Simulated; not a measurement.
# NH₃ on one face of a Ta slab

A Ta(110) slab of 4 atomic planes with 0.25 of a monolayer of NH₃ on its upper face alone (a = 2.867 Å and b = 2.867 Å in the plane at 109.5° for the 1 × 1 cell; the run's own cell, to which the k-points belong, is 2 × 2). Each panel weighs the states by their share in the outer region on that side and the vacuum beyond, unfolded onto the zone of the 1 × 1 surface cell. Taken from a PBE calculation by the program (a plane-wave cutoff of 420 eV and 8 × 8 × 1 k-points). Zero is the Fermi level.

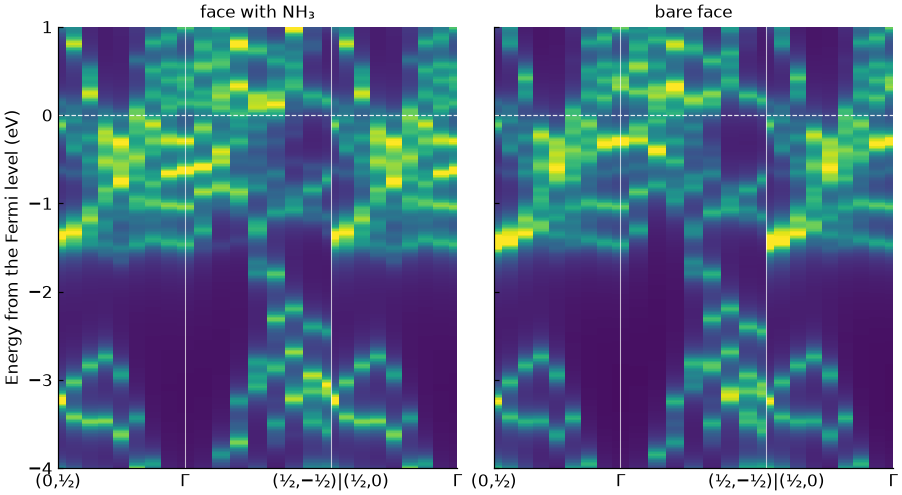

Some levels keep to one side. These, for example, have over 60 % of the weight in the outer layers of one face and under 10 % in those of the other:

```
  held by  point  energy (eV)  share there (%)  share at the other face (%)
bare face      Γ        −0.30               85                            7
bare face  (0,½)        −3.25               76                            3
```

The region with NH₃ holds one atomic plane of Ta and that of the other face two, so Ta's own bands carry less weight in the former. For comparison, half of the levels shown have more than 19 % of their weight in the outer layers with NH₃ and more than 44 % in those of the other face. In so thin a slab bulk bands appear as separate lines too, which reach both faces. For this picture levels are drawn 120 meV wide (full width at half height); bright means much weight. Labels in brackets are fractions of the surface cell's reciprocal vectors. Each panel has its own colour scale. The run has no spin–orbit coupling, which matters for Ta.

Measured cost: 2.6 min on 8 threads of Arm Neoverse V2, shared host (SCF, states at listed k-points, fields at the nuclei and DOS, PBE, Ta16H3N, 20 atoms, k-mesh 8×8×1, cutoff 420 eV).
